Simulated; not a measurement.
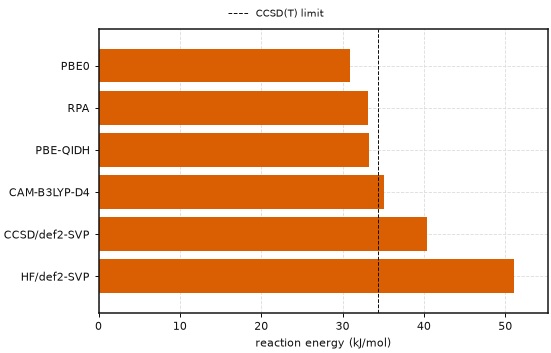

Electronic reaction energy of ZnCl₂ ([Cl][Zn][Cl]) + H₂S (S) → ZnHSCl ([SH][Zn][Cl]) + HCl (Cl) (SMILES in brackets) at several levels (functionals in def2-TZVPP unless a basis is named), isolated molecules at PBE0-D4 triple-zeta geometries, minima by their frequencies, no zero-point or thermal terms. The line is frozen-core CCSD(T) at the basis limit (MP2 extrapolated from triple and quadruple zeta, plus CCSD(T) less MP2 in a smaller set). Choice of cores on heavy atoms: Zn/Cu 3s3p. RPA and PBE-QIDH hold a correlation term that converges slowly with the basis, so part of the distance to the limit is basis error. No dispersion term is added to PBE0 and PBE-QIDH. The distance of CCSD/def2-SVP and HF/def2-SVP to the limit includes basis error.

What do zero-point energy and temperature add?

Answer. Zero-point change −2.1 kJ/mol; at 298.15 K and 1 bar the CCSD(T) limit plus thermal terms gives an enthalpy of reaction of 32.7 and a free energy of 29.4 kJ/mol (harmonic PBE0-D4 modes, ideal gas).

Give the values.

Answer.
| level | kJ/mol | less CCSD(T) limit |
| --- | --- | --- |
| PBE0 | 30.9 | −3.5 |
| RPA | 33.1 | −1.3 |
| PBE-QIDH | 33.3 | −1.1 |
| CAM-B3LYP-D4 | 35.1 | 0.7 |
| CCSD/def2-SVP | 40.4 | 6.0 |
| HF/def2-SVP | 51.1 | 16.7 |
| CCSD(T) limit | 34.4 | 0.0 |

Note: no scalar relativity up to krypton.
